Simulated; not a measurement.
# LaSb (model cell, started as wurtzite): phonon inputs changed

Wanted: the effect of changed and faulty phonon settings on LaSb (model cell, started as wurtzite).

Main program and level: unnamed code; DFT PBEsol, scalar-relativistic, plane waves, PAW.

The structure was built from a prototype and need not be the compound's stable phase.

**1. Starting point**

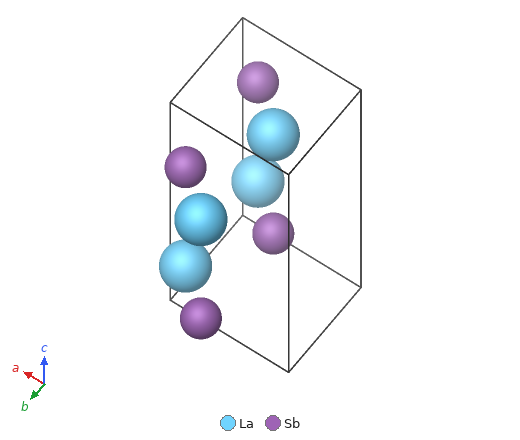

Start, viewed from a free direction; lanthanum blue, antimony purple. 1×2×1 cells are drawn.

**2. Modes at Γ**

The cell comes from relaxations at this level that are not shown. The zone centre comes first: it holds the modes that light can see, as far as symmetry allows. No field response is asked, since the mesh shows no gap.

input.yaml reads:

```yaml
crystal:
  lattice:
    - [5.482900614, 0.0, 0.0]
    - [-2.741450307, 4.7483312181, 0.0]
    - [0.0, 0.0, 6.3975102087]
  atoms:
    - { symbol: La, position: [0.3333333333, 0.6666666667, -0.0625] }
    - { symbol: La, position: [0.6666666667, 0.3333333333, 0.4375] }
    - { symbol: Sb, position: [0.3333333333, 0.6666666667, 0.4375] }
    - { symbol: Sb, position: [0.6666666667, 0.3333333333, 0.9375] }
kpoints:
  mp_grid: { grid: [10, 10, 6] }
hamiltonian:
  xc: pbesol
scf:
  occupations: { method: methfessel_paxton, width: 0.15 }
output:
  eigenvalues: true
phonons:
  method: dfpt
```

The run is started by

```sh
$ dft run input.yaml --threads 4 --pin off --max-ram 7168MiB --backend cpu --events-out ev --progress --plain --runs-dir out
```

Numbers of over 12 decimals in the logs are rounded to 6 here.

Output:

```text
zone centre: on kpoints.mp_grid the ground state, and the responses unless they are solved on pairs of k-points, stand on 124 of the mesh's 600 k-points, reduced under 4 symmetry operations, with k and −k counted as one. Each operation leaves every solved displacement unchanged or reverses it
Engine: dft, aarch64-unknown-linux-gnu
Pseudopotentials: kind: paw
Pseudopotential: La, paw, valence charge 11, recommended cutoff 420 eV (normal), La.paw
Pseudopotential: Sb, paw, valence charge 15, recommended cutoff 420 eV (normal), Sb.paw
Functional definition: PBEsol
  exchange = pbesol_x
  correlation = pbesol_c
Crystal: 4 atoms, lattice volume = 166.557 Å³
Basis set: ecut = 420 eV, 3231 PW (Γ), exchange–correlation on 80×80×96 points (8 copies of the dense FFT grid, shifted against one another)
Bands: 32, of which v1, the nominal top of the filled ones, is band 26 counted from 1 (25 counted from 0)
Symmetry: 24 space group operations
k-points: 124 of 600 (irreducible under 4 space group operations, time reversal used)
Non-local potential: La, projectors of the file, l = 0: 3, l = 1: 2, l = 2: 2, l = 3: 3
Non-local potential: Sb, projectors of the file, l = 0: 2, l = 1: 2, l = 2: 2, l = 3: 2
PAW form: soft (Blöchl's): semilocal exchange-correlation on the pseudo side does not see the compensation charge
PAW frozen core: La, regenerated for the run's functional, and the local potential with it (the file was generated under x = pbe(κ = 0.804, μ = 0.219515), c = pbe(β = 0.066725))
PAW frozen core: Sb, regenerated for the run's functional, and the local potential with it (the file was generated under x = pbe(κ = 0.804, μ = 0.219515), c = pbe(β = 0.066725))
PAW one-centre angular grid: La, 590 points (default); XC on 64 Gauss nodes
PAW one-centre angular grid: Sb, 590 points (default); XC on 64 Gauss nodes
Initial density: superposition of atomic densities (neutral atoms: chi_scale 0, normalization atom), corrected by the library's trained network
Initial wavefunctions: pseudopotential atomic-orbital guess
Functional: x = pbesol(κ = 0.804, μ = 0.123457), c = pbesol(β = 0.046)
SCF iter   1: F=—  HF=-25142.539112 eV  |F-HF|=—  |Δ(HF+E_count)|=         —  Δρ=2.48e-3  dr2=1.36e-2  ethr=1.77e-3  ⟨swp⟩=6.8  Hψ=16797  notcnv=0
preconditioner: auto → Kerker (q_TF=auto, 2.247 Å⁻¹)  [metal: Δε(μ)=0.095 eV  Ē_g=4.700 eV  σ=0.150 eV  W_gap=0.44  n_scr=22 (ndim 8)  ℏωp=11.5 eV  f_vac=0.110  D(μ)=0.28/eV (n_scr^D=0)]
SCF iter   2: F=—  HF=-25142.533365 eV  |F-HF|=—  |Δ(HF+E_count)|=   5.75e-3  S|Δr|=    0.00e0  Δρ=1.65e-3  dr2=7.68e-3  ethr=2.62e-5  ⟨swp⟩=2.2  Hψ=7787  notcnv=0  defer=7
SCF iter   3: F=—  HF=-25142.533296 eV  |F-HF|=—  |Δ(HF+E_count)|=   6.90e-5  S|Δr|=    0.00e0  Δρ=7.35e-4  dr2=1.01e-3  ethr=1.48e-5  ⟨swp⟩=2.0  Hψ=6812  notcnv=0  defer=7
SCF iter   4: F=—  HF=-25142.533129 eV  |F-HF|=—  |Δ(HF+E_count)|=   1.66e-4  S|Δr|=    0.00e0  Δρ=2.64e-4  dr2=4.48e-4  ethr=1.94e-6  ⟨swp⟩=2.0  Hψ=6812  notcnv=0  defer=7
SCF iter   5: F=—  HF=-25142.533255 eV  |F-HF|=—  |Δ(HF+E_count)|=   1.26e-4  S|Δr|=    0.00e0  Δρ=1.63e-4  dr2=1.91e-4  ethr=8.61e-7  ⟨swp⟩=2.0  Hψ=4637  notcnv=0  defer=7
SCF iter   6: F=—  HF=-25142.533332 eV  |F-HF|=—  |Δ(HF+E_count)|=   7.65e-5  S|Δr|=    0.00e0  Δρ=6.94e-5  dr2=2.32e-5  ethr=3.68e-7  ⟨swp⟩=2.0  Hψ=4754  notcnv=0  defer=7
SCF iter   7: F=—  HF=-25142.533342 eV  |F-HF|=—  |Δ(HF+E_count)|=   9.96e-6  S|Δr|=    0.00e0  Δρ=1.59e-5  dr2=7.08e-7  ethr=4.46e-8  ⟨swp⟩=2.0  Hψ=5851  notcnv=0  defer=7
SCF iter   8: F=—  HF=-25142.533387 eV  |F-HF|=—  |Δ(HF+E_count)|=   4.48e-5  S|Δr|=    0.00e0  Δρ=2.95e-6  dr2=3.01e-8  ethr=1.36e-9  ⟨swp⟩=2.1  Hψ=6907  notcnv=0  defer=49
SCF iter   9: F=—  HF=-25142.533387 eV  |F-HF|=—  |Δ(HF+E_count)|=   1.41e-8  S|Δr|=    0.00e0  Δρ=8.61e-7  dr2=1.22e-9  ethr=5.78e-11  ⟨swp⟩=2.1  Hψ=6701  notcnv=0  defer=66
SCF iter  10: F=—  HF=-25142.533387 eV  |F-HF|=—  |Δ(HF+E_count)|=   1.83e-9  S|Δr|=    0.00e0  Δρ=2.49e-7  dr2=1.85e-10  ethr=2.35e-12  ⟨swp⟩=2.1  Hψ=6027  notcnv=0  defer=68
SCF iter  11: F=-25142.533387 eV  HF=-25142.533387 eV  |F-HF|=1.09e-11  |Δ(HF+E_count)|=  3.13e-10  S|Δr|=    0.00e0  Δρ=5.71e-8  dr2=6.42e-12  ethr=1.00e-12  ⟨swp⟩=15.6  Hψ=27018  notcnv=0
SCF 1 converged in 11 iterations: F = -25142.533387 eV  dr2 = 6.42e-12
  greatest PAW one-centre occupation: 0.996 electrons in one spin orbital (limit 2), on the Sb atom at site 3 (counted from 0), in its partial waves of l = 2
DFPT response loops at Γ: preconditioner auto → Kerker (q_TF=auto, 2.247 Å⁻¹) (partly filled bands, converged f_vac=0.100); β = 1.00, the filter's whole step (`scf.mixing.beta` (0.50) is not read by the response loops under this deck's `scf.mixing.preconditioner`; to damp them name `kerker` or `kerker_dos`, under which they read `scf.mixing.beta`, and type it under 1.00, their step now; both keys bind the ground state too); Broyden in place of MSR1
SCF converged after 11 iterations
Stability not checked: this state was not tested for a lower state beside it, because cold or Methfessel-Paxton smearing, or corrected tetrahedra, fill the levels in a way that the test cannot read (fill_not_monotonic; see scf.lower_state_search)
Free energy (F): -25142.533387 eV
Harris-Foulkes:  -25142.533387 eV  (|F-HF|=1.09e-11)
Internal energy: -25142.533414 eV  (E = F + TS)
E sigma→0 (E₀):  -25142.533393 eV
Entropy (-TS):   0.000028 eV (0.007 meV/atom)
Fermi energy:    7.284459 eV
--- Per-component energies (eV) ---
  E_band       = -553.905565
  E_kinetic    = 799.515354
  E_local      = -4984.457374  (includes V_loc(G=0)·N_el)
  E_nonlocal   = 925.060540
  E_hartree    = 2158.655214
  E_xc         = -550.769458
  E_vxc        = -486.591673  (∫ρ·V_xc dr)
  E_paw        = -19660.349695  (= ΣΔE_a)
  E_vpaw       = -1124.742888  (= ΣTr[D̂ρ^β])
  E_aug_tail   = -0.000004  (compensation charges beyond the density's cutoff)
  E_ewald      = -3831.190724
  E_core_change = 1.002733  (= ΣΔE_core)
  E_smearing   = 0.000028  (= −TS)
  E_closure    = 0.000000  (closes the sum)
  Σ components = -25142.533387   (vs F -25142.533387, Δ=0.00e0)
--- Band table (eV; the first three rows and the last of 124) ---
  k-point 0: bands = [... 22 lower, 5.7121, 5.7121, 6.0707, 7.4159, 8.0649, 8.0649, 8.5303, 9.0147, ... 2 higher]
  k-point 1: bands = [... 22 lower, 5.6445, 5.6445, 5.7518, 6.7328, 8.2615, 8.2615, 8.5814, 9.0265, ... 2 higher]
  k-point 2: bands = [... 22 lower, 5.5312, 5.5346, 5.5346, 5.7214, 8.6639, 8.6639, 8.7135, 8.9945, ... 2 higher]
  k-point 123: bands = [... 22 lower, 5.8467, 5.8467, 6.0474, 6.0474, 8.5789, 8.5789, 8.9045, 8.9045, ... 2 higher]
--- Phonons (Γ-DFPT): 4 representative perturbations + reference, on 124 of 600 k-points (Σ response iterations 12) ---
  k mesh reduced under 4 symmetry operations, with k and −k counted as one. Each operation leaves every solved displacement unchanged or reverses it
  ASR residual: 6.268e-5 → 0.000e0 eV/Å²; symmetrization residual: 3.047e-5 eV/Å²
  ASR residual per site (eV/Å²): 1.13e-5 1.13e-5 6.27e-5 6.27e-5
  Γ frequencies (cm⁻¹): 0.00 0.00 0.00 58.09 58.09 72.76 116.15 132.96 132.96 133.82 133.82 138.82
  non-analytic LO–TO correction: not included (Born effective charges unavailable; polar crystals: no LO–TO splitting at Γ)
```

The job ended after 1.8 min (4 threads of Arm Neoverse V1, shared host; peak memory 2.7 GiB).

Numbers from this step:

* volume per atom: 41.64 Å³
* gap on the k-mesh: 0 eV
* sum-rule residual before enforcement: 6.27e-5 eV/Å²
* point group: 6/mmm
* highest optical mode at the zone centre (no LO-TO term): 138.8 cm⁻¹
* lowest optical zone-centre mode: 58.09 cm⁻¹

Patterns of degenerate modes are one choice out of their space. Modes at Γ, with each element's share of the kinetic energy:

| mode | frequency (cm⁻¹) | symmetry | La % | Sb % |
| --- | --- | --- | --- | --- |
| 1 | 0.0 | acoustic | 53 | 47 |
| 2 | 0.0 | acoustic | 53 | 47 |
| 3 | 0.0 | acoustic | 53 | 47 |
| 4 | 58.1 | E2g | 45 | 55 |
| 5 | 58.1 | E2g | 45 | 55 |
| 6 | 72.8 | B1g | 41 | 59 |
| 7 | 116.2 | A2u | 47 | 53 |
| 8 | 133.0 | E2g | 55 | 45 |
| 9 | 133.0 | E2g | 55 | 45 |
| 10 | 133.8 | E1u | 47 | 53 |
| 11 | 133.8 | E1u | 47 | 53 |
| 12 | 138.8 | B1g | 59 | 41 |

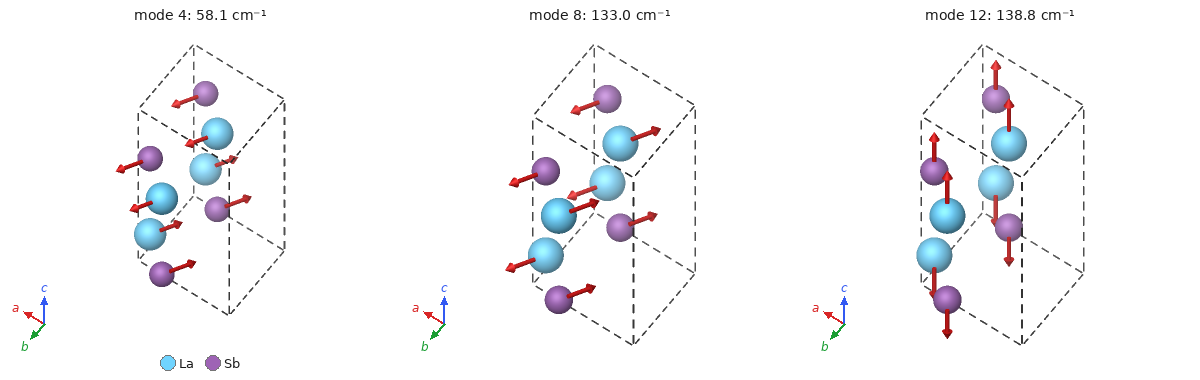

Displacement patterns of modes 4, 8 and 12 at Γ; arrows are exaggerated. 1×2×1 cells are drawn.

Before it was imposed, the acoustic sum rule was missed by 6.3e-5 eV/Å². Small misses are needed for a sound result but don't prove that mesh and cutoff are converged. The lowest optical mode is real, 58.1 cm⁻¹.

**3. Response at finite wavevector**

The mesh has a single point along some directions, so zone-edge points there are not solved. Linear response on a 2×2×1 q mesh gives force constants as far as a supercell of that size would.

input.yaml, as its differences from that of step 2:

```diff
@@ -20 +20,9 @@
   method: dfpt
+  qmesh: [2, 2, 1]
+  temperatures: { t_max: 1000, t_step: 50 }
+  qpath:
+    path:
+      - [[0.0, 0.0, 0.0], [0.5, 0.0, 0.0], [0.33333333, 0.33333333, 0.0], [0.0, 0.0, 0.0], [0.0, 0.0, 0.5], [0.5, 0.0, 0.5], [0.33333333, 0.33333333, 0.5], [0.0, 0.0, 0.5]]
+      - [[0.5, 0.0, 0.5], [0.5, 0.0, 0.0]]
+      - [[0.33333333, 0.33333333, 0.5], [0.33333333, 0.33333333, 0.0]]
+    npoints: 10
```

Output:

```text
[...]
Crystal: 4 atoms, lattice volume = 166.557 Å³
Basis set: ecut = 420 eV, 3231 PW (Γ), exchange–correlation on 80×80×96 points (8 copies of the dense FFT grid, shifted against one another)
Bands: 32, of which v1, the nominal top of the filled ones, is band 26 counted from 1 (25 counted from 0)
Symmetry: 24 space group operations
k-points: 56 of 600
[...]
SCF iter   1: F=—  HF=-25142.538676 eV  |F-HF|=—  |Δ(HF+E_count)|=         —  Δρ=2.48e-3  dr2=1.36e-2  ethr=1.77e-3  ⟨swp⟩=6.8  Hψ=7596  notcnv=0
[...]
SCF iter  11: F=-25142.533387 eV  HF=-25142.533387 eV  |F-HF|=1.46e-11  |Δ(HF+E_count)|=  3.06e-10  S|Δr|=    0.00e0  Δρ=5.88e-8  dr2=6.89e-12  ethr=1.00e-12  ⟨swp⟩=15.2  Hψ=12008  notcnv=0
SCF 1 converged in 11 iterations: F = -25142.533387 eV  dr2 = 6.89e-12
[...]
phonons: the bands overlap, so this run is a metal and interpolates without the dipole-dipole term. If the crystal is really an insulator or semiconductor, its LO-TO splitting is missing
NSCF: frozen V_eff on 56 k-points
WARN: eigensolver did not converge in 13 slots of this pass, the one above among them; of largest residual over every band (k=4): 1 band(s) unlocked (lowest unlocked band 31, counted from 0; max residual 2.89e-3 eV among the unlocked bands, 2.89e-3 eV over every band); of lowest unlocked band (k=0): band 31
[...]
DFPT response loops at q = (0, 0, 0) (fractional): preconditioner auto → Kerker (q_TF=auto, 2.247 Å⁻¹) (partly filled bands, converged f_vac=0.100); β = 1.00, the filter's whole step (`scf.mixing.beta` (0.50) is not read by the response loops under this deck's `scf.mixing.preconditioner`; to damp them name `kerker` or `kerker_dos`, under which they read `scf.mixing.beta`, and type it under 1.00, their step now; both keys bind the ground state too); Broyden in place of MSR1
[...]
SCF converged after 11 iterations
[...]
Free energy (F): -25142.533387 eV
[...]
Internal energy: -25142.533414 eV  (E = F + TS)
E sigma→0 (E₀):  -25142.533393 eV
Entropy (-TS):   0.000028 eV (0.007 meV/atom)
Fermi energy:    7.284459 eV
[...]
--- Band table (eV; the first three rows and the last of 56) ---
  k-point 0: bands = [... 22 lower, 5.7121, 5.7121, 6.0707, 7.4159, 8.0649, 8.0649, 8.5303, 9.0147, ... 2 higher]
  k-point 1: bands = [... 22 lower, 5.6445, 5.6445, 5.7518, 6.7328, 8.2615, 8.2615, 8.5814, 9.0265, ... 2 higher]
  k-point 2: bands = [... 22 lower, 5.5312, 5.5346, 5.5346, 5.7214, 8.6639, 8.6639, 8.7135, 8.9945, ... 2 higher]
  k-point 55: bands = [... 22 lower, 5.9223, 5.9223, 6.0287, 6.0287, 8.4236, 8.4236, 8.9038, 8.9038, ... 2 higher]
--- Phonons (Γ-DFPT): 4 representative perturbations + reference (Σ response iterations 12) ---
  ASR residual: 6.507e-5 → 0.000e0 eV/Å²; symmetrization residual: 2.992e-5 eV/Å²
  ASR residual per site (eV/Å²): 1.11e-5 1.11e-5 6.51e-5 6.51e-5
[...]
--- Phonons (arbitrary-q DFPT): 2 irreducible q on the 2×2×1 mesh ---
  q = [0.0000, 0.0000, 0.0000] (star 1, of the zone-centre solve; hermiticity 1.18e-5, symmetrization 1.13e-12): -0.00 0.00 0.00 58.09 58.09 72.76 116.15 132.96 132.96 133.82 133.82 138.82
  q = [0.0000, -0.5000, 0.0000] (star 3, 6 solved perturbations on 124 of 600 k-point pairs; hermiticity 6.15e-6, symmetrization 2.66e-11): 2.27 44.03 60.73 61.17 88.51 110.30 116.61 127.74 133.74 134.75 137.31 137.56
  sum rule: each row above includes the acoustic sum rule's correction from the zone centre's row sums; it moved no ω² by more than (0.38 cm⁻¹)²
  mesh force constants: q→R imaginary residual 1.26e-17; ASR residual 6.507e-5 → 0.000e0 eV/Å²; symmetrization residual 6.217e-15 eV/Å²
  interpolated dispersion: 93 rows × 12 modes
  density of states and harmonic sums: on the 14×14×10 q-mesh, interpolated from the force constants of a 2×2×1 supercell (no non-analytic term)
  largest difference from the sums on the solved wave vectors: F 2.01e-2 eV, S 1.13e-4 and C_V 6.45e-5 eV/K
  zero-point energy: 0.072306 eV/cell   skipped modes (ω ≤ 0): 3   left out of the sums: 1.28e-4 of the cell's modes: C_V's classical limit lies that fraction below 3 k_B per atom; for a crystal, a wire or a layer, F and S can be off by more, and a phonons.interpolated_qmesh denser along its periods is the remedy for the sampling
```

Run time: 3.7 min. Hardware: 4 threads; peak memory 2.1 GiB; 14 min of CPU time.

Numbers from this step:

```yaml
sum_rule_residual_before_enforcement: 6.51e-5 eV/Å²
lowest_mode_on_the_q_mesh_acoustic_modes_at_gamma_apart: 2.27 cm⁻¹
highest_frequency_at_a_solved_wavevector_no_lo_to_term_at_gamma: 138.8 cm⁻¹
```

Frequencies (cm⁻¹) solved at each irreducible wavevector; negative means imaginary. Frequencies by wavevector, by row:

| q in reciprocal lattice units | star | mode 1 | mode 2 | mode 3 | mode 4 | mode 10 | mode 11 | mode 12 |
| --- | --- | --- | --- | --- | --- | --- | --- | --- |
| 0 0 0 | 1 | 0 | 0 | 0 | 58.1 | 133.8 | 133.8 | 138.8 |
| 0 -0.5 0 | 3 | 2.3 | 44 | 60.7 | 61.2 | 134.8 | 137.3 | 137.6 |

Symmetry leaves 2 wavevectors to solve. The lowest mode among them, the acoustic zeros apart, lies at q = (0, -0.5, 0) and is real, 2.3 cm⁻¹.

**4. Test: three SCF iterations**

The change under test: three SCF iterations. The ground state may not be reached. Against the base run the input also has no q mesh.

input.yaml, the sections that differ from step 3:

```yaml
scf:
  occupations: { method: methfessel_paxton, width: 0.15 }
  max_iter: 3
phonons:
  method: dfpt
# crystal, kpoints, hamiltonian, output: as in step 3
```

Output:

```text
zone centre: on kpoints.mp_grid the ground state, and the responses unless they are solved on pairs of k-points, stand on 124 of the mesh's 600 k-points, reduced under 4 symmetry operations, with k and −k counted as one. Each operation leaves every solved displacement unchanged or reverses it
Engine: dft, aarch64-unknown-linux-gnu
Pseudopotentials: kind: paw
Pseudopotential: La, paw, valence charge 11, recommended cutoff 420 eV (normal), La.paw
Pseudopotential: Sb, paw, valence charge 15, recommended cutoff 420 eV (normal), Sb.paw
Functional definition: PBEsol
  exchange = pbesol_x
  correlation = pbesol_c
Crystal: 4 atoms, lattice volume = 166.557 Å³
Basis set: ecut = 420 eV, 3231 PW (Γ), exchange–correlation on 80×80×96 points (8 copies of the dense FFT grid, shifted against one another)
Bands: 32, of which v1, the nominal top of the filled ones, is band 26 counted from 1 (25 counted from 0)
Symmetry: 24 space group operations
k-points: 124 of 600 (irreducible under 4 space group operations, time reversal used)
Non-local potential: La, projectors of the file, l = 0: 3, l = 1: 2, l = 2: 2, l = 3: 3
Non-local potential: Sb, projectors of the file, l = 0: 2, l = 1: 2, l = 2: 2, l = 3: 2
PAW form: soft (Blöchl's): semilocal exchange-correlation on the pseudo side does not see the compensation charge
PAW frozen core: La, regenerated for the run's functional, and the local potential with it (the file was generated under x = pbe(κ = 0.804, μ = 0.219515), c = pbe(β = 0.066725))
PAW frozen core: Sb, regenerated for the run's functional, and the local potential with it (the file was generated under x = pbe(κ = 0.804, μ = 0.219515), c = pbe(β = 0.066725))
PAW one-centre angular grid: La, 590 points (default); XC on 64 Gauss nodes
PAW one-centre angular grid: Sb, 590 points (default); XC on 64 Gauss nodes
Initial density: superposition of atomic densities (neutral atoms: chi_scale 0, normalization atom), corrected by the library's trained network
Initial wavefunctions: pseudopotential atomic-orbital guess
Functional: x = pbesol(κ = 0.804, μ = 0.123457), c = pbesol(β = 0.046)
SCF iter   1: F=—  HF=-25142.535046 eV  |F-HF|=—  |Δ(HF+E_count)|=         —  Δρ=2.75e-3  dr2=1.67e-2  ethr=1.77e-3  ⟨swp⟩=11.9  Hψ=46522  notcnv=0
preconditioner: auto → Kerker (q_TF=auto, 2.247 Å⁻¹)  [metal: Δε(μ)=0.095 eV  Ē_g=4.700 eV  σ=0.150 eV  W_gap=0.44  n_scr=22 (ndim 8)  ℏωp=11.5 eV  f_vac=0.110  D(μ)=0.28/eV (n_scr^D=0)]
SCF iter   2: F=—  HF=-25142.533069 eV  |F-HF|=—  |Δ(HF+E_count)|=   1.98e-3  S|Δr|=    0.00e0  Δρ=1.49e-3  dr2=6.58e-3  ethr=3.22e-5  ⟨swp⟩=9.1  Hψ=27938  notcnv=0
SCF iter   3: F=—  HF=-25142.533004 eV  |F-HF|=—  |Δ(HF+E_count)|=   6.55e-5  S|Δr|=    0.00e0  Δρ=4.49e-4  dr2=1.15e-3  ethr=1.27e-5  ⟨swp⟩=9.1  Hψ=26506  notcnv=0
Error: did not converge after 3 iterations: dr2 = 1.15e-3 (threshold 1.00e-11), under the density mixer `msr1`, which `scf.mixing.algorithm: auto` chose by the deck's other keys (type `scf.mixing.algorithm: msr1` to keep it); raise `scf.max_iter`, which need not help a stalled SCF, or adjust the mixing (`scf.mixing`) or, under a smearing, its width (`scf.occupations.width`, in either direction: another width is another result); this SCF holds its density and magnetisation to the symmetry operations that it keeps, and cannot end on a state that breaks one of them: if the state sought breaks one, re-run with `crystal.symmetry.detect: [rest of the remark cut]
```

It took 11 s on 4 threads; peak memory 0.8 GiB.

The run stopped without converging, so none of its numbers is a property of the system.

The fault put into the input: too few SCF iterations.

(Part 1 of 2 ends here.)

[Logs are printed without paths, hosts, clocks, repeated set-up lines and the standing remarks that a program may print on its own settings, such as how far it seeks lower states.]

[Hosts, paths, dates, database ids (printed as entryN), source tags and the programs' standing remarks are cut or masked in the printed files.]
